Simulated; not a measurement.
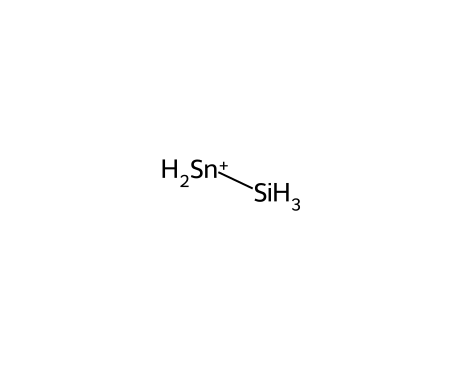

Structural formula above. State: charge +1, singlet. Computed geometry: PBE0-D4/def2-TZVP optimisation. No frequency run is at hand to confirm it as a minimum.

What does the molecule look like in three dimensions?

The species is H5SiSn(+). SMILES: `[SiH3][SnH2+]`. Among its groups: Si–H bond. Coordination: 1 Si tetrahedral; 1 Sn trigonal planar.

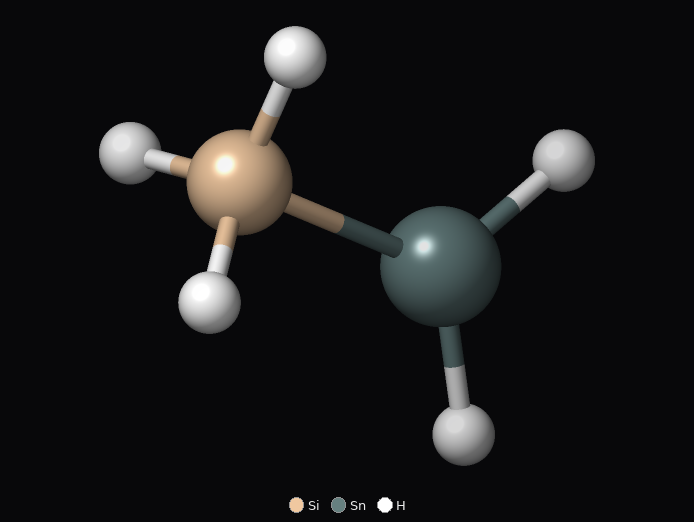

A run of the PBE0-D4/def2-TZVP relaxation behind this (7 atoms in its input) took 45 s on 2 threads of Intel Xeon at 2.5 GHz. The host was shared, so the time is rough. The program was a development build.
